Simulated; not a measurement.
# Bands of 2H-WTe₂ 5 layers, 2H (AA') along high-symmetry lines

2H-WTe₂ 5 layers, 2H (AA'); a = 3.502 Å in the plane. The bands below were taken from a PBE calculation by the program (a plane-wave cutoff of 420 eV and 18 × 18 × 1 k-points). Zero is the top of the valence band.

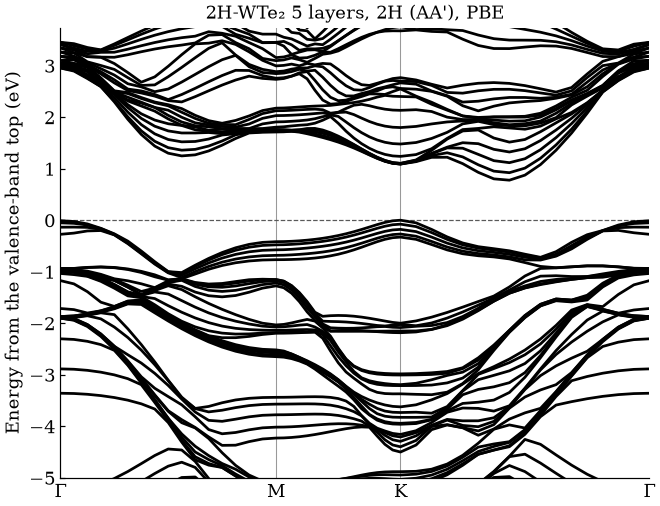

Along this path the valence-band top lies at K and the conduction-band bottom between K and Γ (about 44 % of the way from K). That makes an indirect gap of 0.78 eV. Vertical transitions start at 1.09 eV, at K. Spin–orbit coupling is left out.

| point | highest filled (eV) | lowest empty (eV) | difference (eV) |
| --- | --- | --- | --- |
| Γ | −0.01 | 2.95 | 2.96 |
| M | −0.42 | 1.71 | 2.13 |
| K | 0.00 | 1.09 | 1.09 |

Run time: 4.3 min on 4 threads of Arm Neoverse V1, shared host (SCF, bands and DOS, PBE-D3(BJ), Te2W, 15 atoms, k-mesh 18×18×1, cutoff 420 eV).
